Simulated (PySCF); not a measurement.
# C4H11NO2Si (SMILES CC(=O)O[SiH2]N(C)C): what the fields show

```xyz
19

C     2.0848    0.1941   -0.3579
C     1.0514    0.8612    0.4992
O     1.2893    1.6401    1.3911
O    -0.1972    0.5082    0.1864
Si   -1.4700    1.2175    1.1227
N    -2.9774    0.6076    0.5744
C    -3.6428    1.1454   -0.5866
C    -3.4957   -0.6624    1.0204
H     1.8823    0.4078   -1.4175
H     2.0174   -0.8966   -0.2308
H     3.0852    0.5449   -0.0816
H    -1.2781    0.7888    2.5302
H    -1.4371    2.6801    0.8722
H    -3.2439    2.1395   -0.8382
H    -3.5252    0.5010   -1.4801
H    -4.7272    1.2585   -0.4021
H    -4.5755   -0.5894    1.2475
H    -2.9855   -0.9901    1.9386
H    -3.3704   -1.4615    0.2635
```

Geometry: PBE0-D3(BJ)/def2-SVP.

Computed with PySCF 2.14.0, PBE0/pcSseg-1, SCF density, gas phase, non-relativistic.

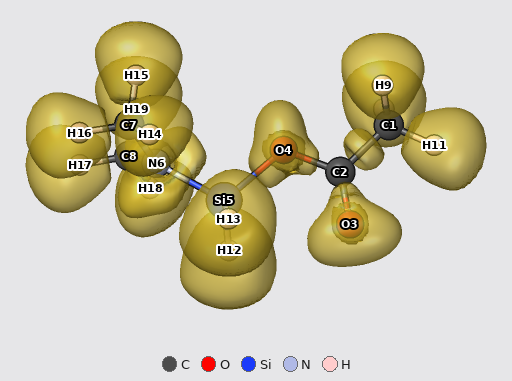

Figure 1. Isosurface of the ELF at 0.75 (yellow), seen from one side. Only the valence region is drawn (cores and ρ < 0.01 e/Å³ removed).

**What do the ELF domains correspond to?**

At this value the surface marks out one region between bonded C–C atoms (shared pairs), eleven regions around hydrogen nuclei, one region on N in which the atom's valence shell and bonds are merged and two regions on O in which the atom's valence shell and bonds are merged. Along the contacts the grid gives the following. C–O (1.21 Å): the ELF peaks at about 0.85 between the atoms: a short, multiple covalent bond. C–N (1.44 Å): the ELF peaks at about 0.95 between the atoms: a shared electron pair.

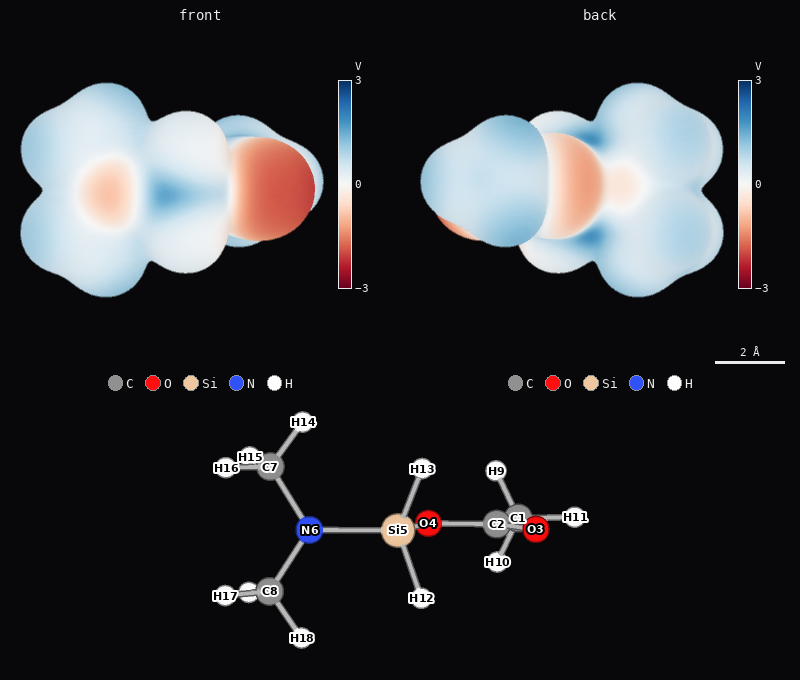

Figure 2. The electrostatic potential painted on the density surface at 0.004 e/bohr³, seen from the front and from behind; red is negative and blue positive. The bare structure is drawn below in the same view.

**Which sites attract a positive test charge, and which a negative one?**

A positive charge is drawn to the negative regions and a negative charge to the positive ones. The most negative region (about −2.0 V) lies over O3, the most positive (about +1.6 V) over Si5. O3 is a likely acceptor of a hydrogen bond.

**What dipole moment does the calculation give?**

Its dipole moment is 2.86 D.

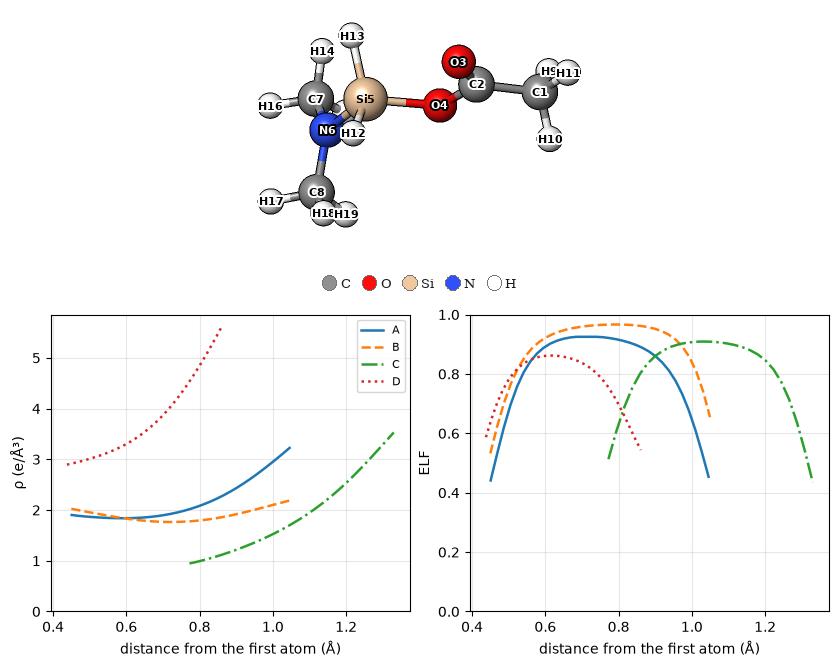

Figure 3. Total electron density and electron localisation function along straight lines between neighbouring atoms. The curves leave out the atomic cores. The structure is drawn too.

**Which curve belongs to which contact (C–C, C–N, C–O and Si–N)? The first atom named is at distance zero.**

Curve A: C–N (1.44 Å): ρ at the midpoint is about 1.9 e/Å³; the ELF peaks at about 0.95 between the atoms (a covalent bond). Curve B: C–C (1.50 Å): the density is about 1.8 e/Å³ at the midpoint; the ELF peaks at about 0.95 between the atoms; a covalent bond. Curve C: Si–N (1.72 Å): the density is about 1.1 e/Å³ at the midpoint; the ELF peaks at about 0.90 between the atoms; a polar covalent bond. Curve D: C–O (1.21 Å): ρ is about 3.3 e/Å³ halfway; the ELF peaks at about 0.85 between the atoms (a short, multiple covalent bond).

Timing: the PBE0/pcSseg-1 NMR shielding run behind this (19 atoms in its input) took 63 s of wall time on one thread of Arm Neoverse N1, with a peak memory of 1 GiB. The host was shared, so the time is rough.
